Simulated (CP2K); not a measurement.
# Methyl thiocyanate: bond lengths and angles

Methyl thiocyanate (C₂H₃NS), its geometry optimised with PBE in CP2K. Hydrogen atoms carry no label.

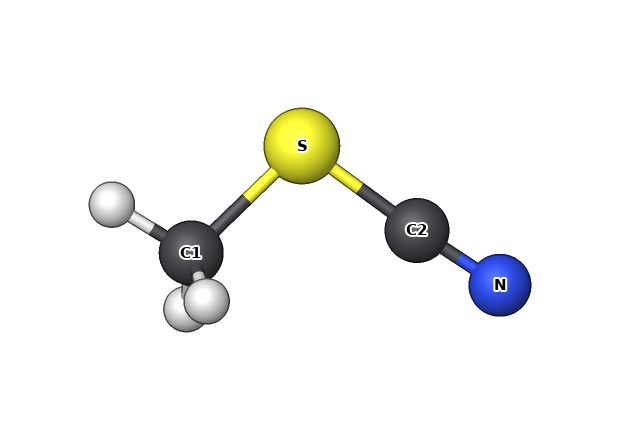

All atoms other than hydrogen lie in one plane, to within 0.01 Å. Among the bonds without hydrogen the shortest is a C–N bond with 1.173 Å, the longest a C–S bond with 1.826 Å.

| bond | length (Å) |
| --- | --- |
| C1–S | 1.826 |
| S–C2 | 1.685 |
| C2–N | 1.173 |

```
  angle  degrees
C1–S–C2    100.1
 S–C2–N    177.2
```

Run time: 2.8 min on 2 threads of Arm Neoverse V1, shared host (CP2K, relaxation, PBE, C2H3NS, 7 atoms, basis TZV2P-MOLOPT).
